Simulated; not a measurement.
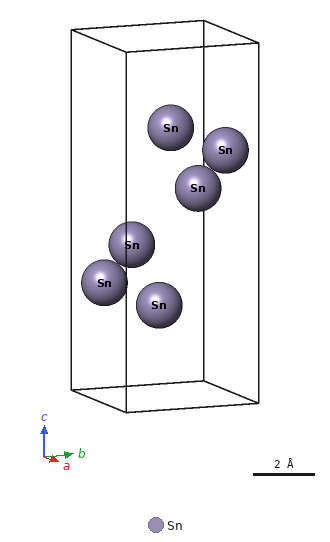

**Figure 1.** The structure (spheres-only view of the cell of the calculation, with the vacuum cut short, seen slightly off an axis).

Single-point calculation, with input and output: Sn

System: Sn (slab, 4 atoms in the cell).
Method: DFT, PBE, all-electron LAPW, Dirac equation with spin-orbit coupling.

It belongs to a series of runs on one base structure; here: spin-orbit coupling on, LAPW.

The input:
```yaml
crystal:
  lattice:
    - [4.7064645918, 0.0, 0.0]
    - [0.0, 4.7064645918, 0.0]
    - [0.0, 0.0, 20.992]
  atoms:
    - { symbol: Sn, position: [0.0, 0.25, 0.3807470336] }
    - { symbol: Sn, position: [0.5, 0.25, 0.4590339912] }
    - { symbol: Sn, position: [0.5, 0.75, 0.5409660077] }
    - { symbol: Sn, position: [0.0, 0.75, 0.6192529676] }
kpoints:
  mp_grid: { grid: [7, 7, 1] }
scf:
  occupations: { method: fermi_dirac, width: 0.02 }
hamiltonian:
  xc: pbe
  pseudopotentials: { kind: all_electron, lapw: { basis_error: 0.001 } }
output:
  forces: true
  stress: true
  eigenvalues: true
efield:
  axis: 3
  amplitude: 0
  dipole_correction: true
magnetization:
  noncollinear: true
  spin_orbit: true
```

Run on 2 threads of Arm Neoverse V2, 24 GiB of memory available, shared host.

Launched with:
```bash
dft run input.yaml --threads 2 --pin off --max-ram 4096MiB --backend cpu --events-out ev --progress --plain --runs-dir out
```

Output:
```
LAPW: plane waves up to 7.959 Å⁻¹, error target 1.0e-3 eV per atom; Dirac's equation on spinors; Sn in spheres of 1.435 Å, 22 of its electrons in bands (how accurate: hamiltonian.pseudopotentials.lapw.basis_error, Limitations)
Engine: dft, aarch64-unknown-linux-gnu
Pseudopotentials: kind: all_electron
Pseudopotential: Sn, LAPW, valence charge 22, lapw/all_electron/dirac/gaussian/Sn, Dirac's equation, gaussian nucleus
Functional definition: PBE
  parameter kappa = 0.804
  parameter beta = 0.06672455060314922
  exchange = pbe_x(kappa = kappa, mu = beta*pi^2/3)
  correlation = pbe_c(beta = beta)
non-collinear run that drives no moment, with spin-orbit: no starting moment large enough to seed its density (crystal.atoms[].spin), no starting occupations that ask for one, no magnetisation constraint and no magnetic field, so the semilocal B_xc is pinned to zero
Crystal: 4 atoms, lattice volume = 464.990 Å³
Basis set: ecut = 241.37233808136605 eV, 3937 PW (Γ), exchange–correlation at level 2
Bands: 106, of which v1, the nominal top of the filled ones, is band 88 counted from 1 (87 counted from 0)
Symmetry: 4 space group operations + 4 with time reversal
k-points: 16 of 49
Non-local potential: Sn, projectors of the file, none
Initial density: superposition of atomic densities (neutral atoms: chi_scale 0, normalization atom)
Initial wavefunctions: plane waves of lowest kinetic energy (no species holds an atomic orbital)
Functional: x = pbe(κ = 0.804, μ = 0.2195149727645171), c = pbe(β = 0.06672455060314922)
iter 1 solved again at ethr=1.68e-3 eV; its pass at ethr=1.00e-1 eV (dr2=1.48e0 eV) is discarded
SCF iter   1: F=—  HF=-672552.441233 eV  |F-HF|=—  |Δ(HF+E_count)|=         —  Δρ=1.02e-2  dr2=1.48e0  dr2_m=0.00e0 (ungated)  ethr=1.68e-3  |M|=0.00e0 ∫|m|=0.00e0 μB  β_m=1.00  p=-0.000 e·Å  D=-1.02e-14 V/Å  ΔV_dip=0.00 eV  dr2_dipole=1.23e-15  V_vac-E_F(+/−)=5.03/5.03 eV  ⟨swp⟩=2.1  Hψ=10850  notcnv=0
efield: sawtooth ramp at fractional position 0.9500 (placed from the atoms, in the widest stretch of the axis that holds none; the zero of the levels goes with the place), width 0.1000; the density the first Hamiltonian is built on has a dipole p = -0.000 e·Å; the dipole correction subtracts the counter field D = -1.25e-15 V/Å, which shifts the + side's vacuum level by +0.00 eV against the − side's; the planar-averaged density in the ramp window peaks in size at 1.2e-6 e/Å³
preconditioner: auto → LDOS  [metal: Δε(μ)=0.047 eV  Ē_g=7.223 eV  σ=0.020 eV  W_gap=0.48  n_scr=76 (ndim 8)  ℏωp=6.9 eV  f_vac=0.620  D(μ)=4.43/eV (n_scr^D=8)  β→1.0]
spin=Noncollinear: LDOS preconditioning applied to the charge; magnetization (m_x, m_y, m_z) channels mix plain (no charge-response kernel on spin).
iter 2 solved again at ethr=1.64e-4 eV; its pass at ethr=1.68e-3 eV (dr2=1.45e-1 eV) is discarded
SCF iter   2: F=—  HF=-672552.129539 eV  |F-HF|=—  |Δ(HF+E_count)|=   3.12e-1  Δρ=2.85e-3  dr2=1.44e-1  dr2_m=0.00e0 (ungated)  ethr=1.64e-4  |M|=0.00e0 ∫|m|=0.00e0 μB  β_m=1.00  p=0.000 e·Å  D=1.47e-9 V/Å  ΔV_dip=-0.00 eV  dr2_dipole=1.23e-16  V_vac-E_F(+/−)=4.65/4.65 eV  ⟨swp⟩=2.0  Hψ=9064  notcnv=0
SCF iter   3: F=—  HF=-672552.162414 eV  |F-HF|=—  |Δ(HF+E_count)|=   3.29e-2  Δρ=1.20e-3  dr2=2.04e-2  dr2_m=0.00e0 (ungated)  ethr=1.64e-4  |M|=0.00e0 ∫|m|=0.00e0 μB  β_m=0.80  p=0.000 e·Å  D=4.88e-10 V/Å  ΔV_dip=-0.00 eV  dr2_dipole=3.59e-18  V_vac-E_F(+/−)=4.45/4.45 eV  ⟨swp⟩=3.7  Hψ=5492  notcnv=0
SCF iter   4: F=—  HF=-672552.131357 eV  |F-HF|=—  |Δ(HF+E_count)|=         —  Δρ=4.79e-4  dr2=3.69e-3  dr2_m=0.00e0 (ungated)  ethr=2.32e-5  |M|=0.00e0 ∫|m|=0.00e0 μB  β_m=0.77  p=0.000 e·Å  D=6.19e-10 V/Å  ΔV_dip=-0.00 eV  dr2_dipole=2.41e-19  V_vac-E_F(+/−)=4.48/4.48 eV  ⟨swp⟩=3.0  Hψ=5198  notcnv=0
the basis was enlarged: its passes take 2.1 MiB over the memory plan, 2 of 2 planned eigensolver slots
SCF iter   5: F=—  HF=-672552.131983 eV  |F-HF|=—  |Δ(HF+E_count)|=   6.26e-4  Δρ=1.87e-4  dr2=3.21e-4  dr2_m=0.00e0 (ungated)  ethr=4.19e-6  |M|=0.00e0 ∫|m|=0.00e0 μB  β_m=0.87  p=0.000 e·Å  D=5.10e-10 V/Å  ΔV_dip=-0.00 eV  dr2_dipole=1.56e-19  V_vac-E_F(+/−)=4.46/4.46 eV  ⟨swp⟩=3.0  Hψ=5142  notcnv=0
SCF iter   6: F=—  HF=-672552.132473 eV  |F-HF|=—  |Δ(HF+E_count)|=   4.90e-4  Δρ=5.11e-5  dr2=2.26e-5  dr2_m=0.00e0 (ungated)  ethr=3.65e-7  |M|=0.00e0 ∫|m|=0.00e0 μB  β_m=0.81  p=0.000 e·Å  D=4.91e-10 V/Å  ΔV_dip=-0.00 eV  dr2_dipole=1.99e-20  V_vac-E_F(+/−)=4.45/4.45 eV  ⟨swp⟩=3.0  Hψ=4964  notcnv=0
SCF iter   7: F=—  HF=-672552.132519 eV  |F-HF|=—  |Δ(HF+E_count)|=   4.60e-5  Δρ=2.32e-5  dr2=3.50e-6  dr2_m=0.00e0 (ungated)  ethr=2.57e-8  |M|=0.00e0 ∫|m|=0.00e0 μB  β_m=0.74  p=0.000 e·Å  D=4.96e-10 V/Å  ΔV_dip=-0.00 eV  dr2_dipole=2.91e-22  V_vac-E_F(+/−)=4.45/4.45 eV  ⟨swp⟩=3.1  Hψ=4988  notcnv=0
SCF iter   8: F=—  HF=-672552.132529 eV  |F-HF|=—  |Δ(HF+E_count)|=   1.01e-5  Δρ=7.45e-6  dr2=3.36e-7  dr2_m=0.00e0 (ungated)  ethr=3.97e-9  |M|=0.00e0 ∫|m|=0.00e0 μB  β_m=0.84  p=0.000 e·Å  D=4.95e-10 V/Å  ΔV_dip=-0.00 eV  dr2_dipole=7.79e-21  V_vac-E_F(+/−)=4.45/4.45 eV  ⟨swp⟩=3.1  Hψ=5022  notcnv=0
SCF iter   9: F=-672552.132531 eV  HF=-672552.132531 eV  |F-HF|=7.53e-8  |Δ(HF+E_count)|=   1.63e-6  Δρ=1.72e-6  dr2=1.55e-8  dr2_m=0.00e0 (ungated)  ethr=3.82e-10  |M|=0.00e0 ∫|m|=0.00e0 μB  p=0.000 e·Å  D=4.98e-10 V/Å  ΔV_dip=-0.00 eV  dr2_dipole=1.35e-21  V_vac-E_F(+/−)=4.45/4.45 eV  ⟨swp⟩=3.6  Hψ=5032  notcnv=0
SCF 1 converged in 9 iterations: F = -672552.132531 eV  dr2 = 1.55e-8
```

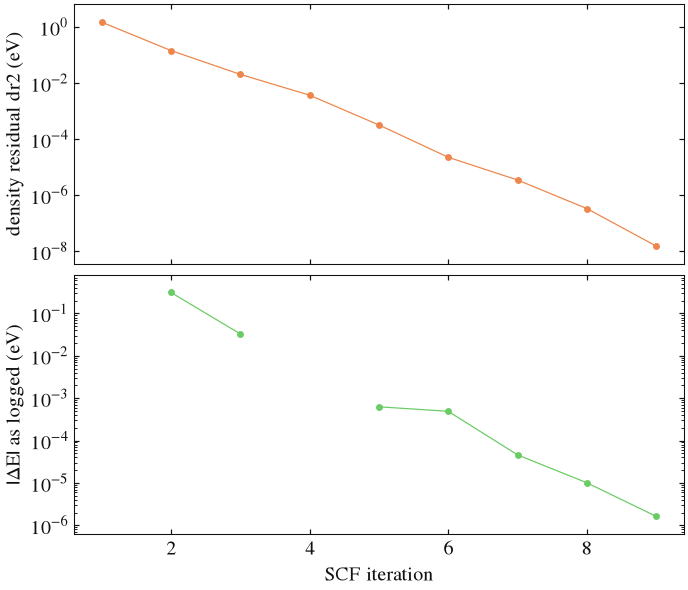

**Figure 2.** Convergence of the self-consistent field: density residual dr2 and size of the energy change against the SCF iteration. The residual falls at every step.

```
SCF converged after 9 iterations
Magnetization: |M| = 0.0000 μB,  M = (+0.0000, +0.0000, +0.0000) μB
Absolute magnetization: 0.0000 μB (∫|m|)
  site 0: m = (+0.0000, +0.0000, +0.0000) μB, |m| = 0.0000 μB  (R = 1.44 Å)
  site 1: m = (+0.0000, +0.0000, +0.0000) μB, |m| = 0.0000 μB  (R = 1.44 Å)
  site 2: m = (+0.0000, +0.0000, +0.0000) μB, |m| = 0.0000 μB  (R = 1.44 Å)
  site 3: m = (+0.0000, +0.0000, +0.0000) μB, |m| = 0.0000 μB  (R = 1.44 Å)
Free energy (F): -672552.132531 eV
Harris-Foulkes:  -672552.132531 eV  (|F-HF|=7.53e-8)
Internal energy: -672552.127378 eV  (E = F + TS)
E sigma→0 (E₀):  -672552.129954 eV
Entropy (-TS):   -0.005153 eV (-1.288 meV/atom)
Fermi energy:    -0.228116 eV
Dipole field:    D = 0.000000 V/Å  (p = 0.000000 e·Å, saw-weighted, corrected)
Work function:   Φ+ = 4.4508 eV   Φ− = 4.4508 eV
Levels:          The Fermi level and band energies are counted from a zero that moves with the ramp; work functions are not
--- Per-component energies (eV) ---
  E_band       = -3997.507996
  E_kinetic    = 708132.826119
  E_xc         = -17995.496448
  E_efield     = 0.000000  (sawtooth field / dipole correction)
  E_electrostatic = -1362689.457049  (all electrons and nuclei)
  E_smearing   = -0.005153  (= −TS)
  E_closure    = 0.000000  (closes the sum)
  E_atoms      = -672538.974457  (free atoms, spherical and without spin; not in F)
  Σ components = -672552.132531   (vs F -672552.132531, Δ=0.00e0)
  Basis errors (estimates in eV, not in F): energy 4.9e-4 per atom: plane waves 4.6e-4 (2.7e-4 summed), levels above the bands 1.9e-110, relativity 1.1e-7, radial functions 3.7e-5, core shells 2.1e-8; eigenvalues (radial functions only) 1.9e-7; not estimated: angular momenta, meshes, grids; target (lapw.basis_error) 1.0e-3; muffin-tin radii Sn 1.435 Å
--- Forces (eV/Å), atoms counted from 1 ---
  atom   1  Sn     0.00000000     0.00000000    -0.02310042
  atom   2  Sn     0.00000000     0.00000000     0.03293494
  atom   3  Sn     0.00000000     0.00000000    -0.03293476
  atom   4  Sn     0.00000000     0.00000000     0.02310024
  max |Σ_I F_I| component: 4.07e-11 eV/Å
--- Stress (GPa, compression-positive) ---
       -0.138457       0.000000       0.000000
        0.000000      -0.504776       0.000000
        0.000000       0.000000       0.021303
  P = ⅓ Tr σ = -0.2073 GPa (-2.073 kbar)
--- Band table (eV; the first three rows and the last of 16) ---
  k-point 0: bands = ["-129.3798", "-129.3798", "-129.3798", "-129.3798", "-129.1471", "-129.1471", "-129.1463", "-129.1463", "-90.4393", "-90.4393", "-90.4393", "-90.4393", "-90.2081", "-90.2081", "-90.2050", "-90.2050", "-82.9151", "-82.9151", "-82.9151", "-82.9151", "-82.8285", "-82.8285", "-82.8285", "-82.8285", "-82.6650", "-82.6650", "-82.6578", "-82.6578", "-82.6199", "-82.6199", "-82.6173", "-82.6173", "-22.0789", "-22.0789", "-22.0786", "-22.0786", "-22.0017", "-22.0017", "-22.0015", "-22.0015", "-21.8860", "-21.8860", "-21.8295", "-21.8295", "-21.8050", "-21.8050", "-21.7852", "-21.7852", "-21.0512", "-21.0512", "-21.0458", "-21.0458", "-21.0111", "-21.0111", "-21.0081", "-21.0081", "-20.9695", "-20.9695", "-20.9402", "-20.9402", "-20.8221", "-20.8221", "-20.7990", "-20.7990", "-20.7451", "-20.7451", "-20.7086", "-20.7086", "-20.6931", "-20.6931", "-20.6783", "-20.6783", "-9.4211", "-9.4211", "-8.0246", "-8.0246", "-5.6516", "-5.6516", "-2.9858", "-2.9858", "-1.6120", "-1.6120", "-1.4273", "-1.4273", "-0.5815", "-0.5815", "0.3497", "0.3497", "0.6757", "0.6757", "1.2983", "1.2983", "1.3764", "1.3764", "1.5062", "1.5062", "2.2084", "2.2084", "3.3696", "3.3696", "3.8232", "3.8232", "4.1048", "4.1048", "4.4705", "4.4705"]
  k-point 1: bands = ["-129.3798", "-129.3798", "-129.3798", "-129.3798", "-129.1471", "-129.1471", "-129.1463", "-129.1463", "-90.4393", "-90.4393", "-90.4393", "-90.4393", "-90.2080", "-90.2080", "-90.2052", "-90.2052", "-82.9151", "-82.9151", "-82.9151", "-82.9151", "-82.8285", "-82.8285", "-82.8285", "-82.8285", "-82.6647", "-82.6647", "-82.6582", "-82.6582", "-82.6197", "-82.6197", "-82.6174", "-82.6174", "-22.0788", "-22.0788", "-22.0784", "-22.0784", "-22.0017", "-22.0017", "-22.0016", "-22.0016", "-21.8835", "-21.8835", "-21.8332", "-21.8332", "-21.8029", "-21.8029", "-21.7852", "-21.7852", "-21.0504", "-21.0504", "-21.0456", "-21.0456", "-21.0113", "-21.0113", "-21.0086", "-21.0086", "-20.9672", "-20.9672", "-20.9403", "-20.9403", "-20.8236", "-20.8236", "-20.8027", "-20.8027", "-20.7407", "-20.7407", "-20.7142", "-20.7142", "-20.6883", "-20.6883", "-20.6789", "-20.6789", "-9.3188", "-9.3188", "-8.0214", "-8.0214", "-5.5864", "-5.5864", "-3.3565", "-3.3565", "-1.6433", "-1.6433", "-1.4813", "-1.4813", "-0.5981", "-0.5981", "-0.1005", "-0.1005", "0.5992", "0.5992", "1.2608", "1.2608", "1.4300", "1.4300", "1.6749", "1.6749", "2.5301", "2.5301", "3.4408", "3.4408", "3.9159", "3.9159", "4.2506", "4.2506", "4.7775", "4.7775"]
  k-point 2: bands = ["-129.3798", "-129.3798", "-129.3798", "-129.3798", "-129.1470", "-129.1470", "-129.1465", "-129.1465", "-90.4393", "-90.4393", "-90.4393", "-90.4393", "-90.2075", "-90.2075", "-90.2056", "-90.2056", "-82.9151", "-82.9151", "-82.9151", "-82.9151", "-82.8285", "-82.8285", "-82.8285", "-82.8285", "-82.6637", "-82.6637", "-82.6593", "-82.6593", "-82.6193", "-82.6193", "-82.6177", "-82.6177", "-22.0784", "-22.0784", "-22.0781", "-22.0781", "-22.0018", "-22.0018", "-22.0017", "-22.0017", "-21.8763", "-21.8763", "-21.8420", "-21.8420", "-21.7985", "-21.7985", "-21.7861", "-21.7861", "-21.0483", "-21.0483", "-21.0452", "-21.0452", "-21.0115", "-21.0115", "-21.0097", "-21.0097", "-20.9610", "-20.9610", "-20.9416", "-20.9416", "-20.8264", "-20.8264", "-20.8121", "-20.8121", "-20.7312", "-20.7312", "-20.7185", "-20.7185", "-20.6859", "-20.6859", "-20.6798", "-20.6798", "-9.0315", "-9.0315", "-8.0624", "-8.0624", "-5.4116", "-5.4116", "-4.1493", "-4.1493", "-1.6619", "-1.6619", "-1.2865", "-1.2865", "-0.9724", "-0.9724", "-0.6047", "-0.6047", "0.5781", "0.5781", "0.7218", "0.7218", "1.4574", "1.4574", "1.6559", "1.6559", "3.6364", "3.6364", "4.0435", "4.0435", "4.1585", "4.1585", "4.5608", "4.5608", "4.7589", "4.7589"]
  k-point 15: bands = ["-129.3798", "-129.3798", "-129.3798", "-129.3798", "-129.1468", "-129.1468", "-129.1466", "-129.1466", "-90.4393", "-90.4393", "-90.4393", "-90.4393", "-90.2069", "-90.2069", "-90.2062", "-90.2062", "-82.9151", "-82.9151", "-82.9151", "-82.9151", "-82.8284", "-82.8284", "-82.8284", "-82.8284", "-82.6623", "-82.6623", "-82.6607", "-82.6607", "-82.6188", "-82.6188", "-82.6183", "-82.6183", "-22.0810", "-22.0810", "-22.0800", "-22.0800", "-21.9989", "-21.9989", "-21.9953", "-21.9953", "-21.8632", "-21.8632", "-21.8511", "-21.8511", "-21.7986", "-21.7986", "-21.7924", "-21.7924", "-21.0524", "-21.0524", "-21.0490", "-21.0490", "-21.0058", "-21.0058", "-20.9975", "-20.9975", "-20.9467", "-20.9467", "-20.9408", "-20.9408", "-20.8379", "-20.8379", "-20.8190", "-20.8190", "-20.7429", "-20.7429", "-20.7383", "-20.7383", "-20.6679", "-20.6679", "-20.6642", "-20.6642", "-7.5664", "-7.5664", "-7.0796", "-7.0796", "-6.5314", "-6.5314", "-6.2530", "-6.2530", "-2.4168", "-2.4168", "-2.2050", "-2.2050", "-1.0962", "-1.0962", "-0.8875", "-0.8875", "-0.2708", "-0.2708", "-0.1644", "-0.1644", "2.0669", "2.0669", "2.2782", "2.2782", "3.7390", "3.7390", "3.7895", "3.7895", "4.7690", "4.7690", "5.1447", "5.1447", "5.6367", "5.6367"]
```

Key numbers:

```tsv
quantity	value
outcome	converged
electrons in bands (core shells apart)	88
free energy	−672552.1325 eV
Fermi energy	−0.228 eV
net moment of the cell	0.00 μB
integrated absolute moment	0.00 μB
largest force (length of the vector)	0.033 eV/Å
wall time	5.6 min (CPU time 11 min)
peak memory	1.9 GiB
```
